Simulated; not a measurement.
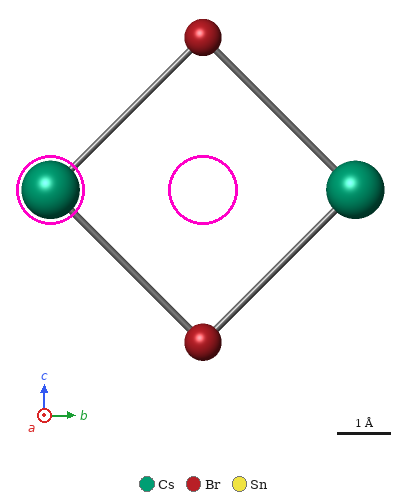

Perfect CsSnBr$_{3}$. The picture is a ball-and-stick view of the atoms within 4.6 Å of one point, in a slice 4.2 Å thick across the line of sight, seen along the a axis.

Method: DFT, PBEsol, PAW, plane waves. Settings: plane-wave cutoff 420 eV; k-point mesh 1 × 1 × 1; mesh shifted by (0.25, 0.25, 0.25); collinear spin. Fermi-Dirac smearing of 0.01 eV. A uniform background neutralises the charged cell. The axes drawn are those of the host's conventional cell.

A caesium atom is replaced by bromine and an extra caesium atom is put between the host's atoms (an interstitial), the two sites 2.9 Å apart at the ringed places, in charge state +1. The supercell has 40 sites, and the atoms are relaxed at the host's cell.

**Predict the relaxed surroundings of the defect.**

The Br atom ends with 1 Sn at 2.68 Å. The Cs atom starts at a place that has, in the undisturbed host, about 4 Br at 2.87 to 2.88 Å, 2 Cs at 2.87 to 2.88 Å around it and ends with 9 Br at 3.45 to 3.97 Å. Of the host's atoms, a bromine atom moves furthest from its site, by 1.53 Å. The Br atom itself moves about 2.88 Å from where it was put, the exact value depending on how a shift of the host is counted. The Cs atom itself moves about 2.27 Å from where it was put, the exact value depending on how a shift of the host is counted. The cell ends without a net magnetic moment.

The relaxed defect, seen from the same direction:

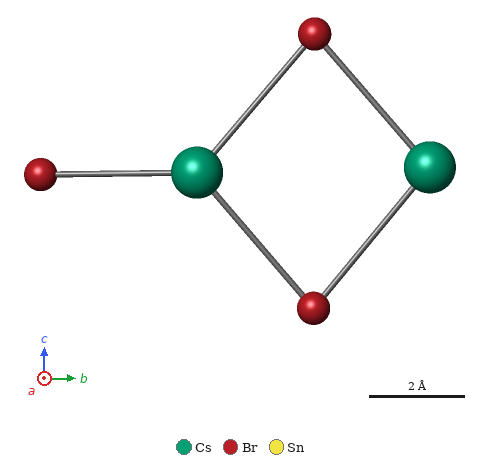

Limits of the set-up: the cell is charged, on a uniform background, and energies carry no finite-size correction.

Cost: a run of the PBEsol relaxation behind this (41 atoms in its input) took 22 s (wall time) on one NVIDIA GB200 GPU, with 8 threads of Arm Neoverse V2. The command was `dft run in.yaml --threads 8 --pin off --max-ram 118750MiB --runs-dir r --events-out ev --progress --plain --backend cuda --devices 0, --max-vram 170GiB`. The machine was shared with other jobs. The program was a development build.
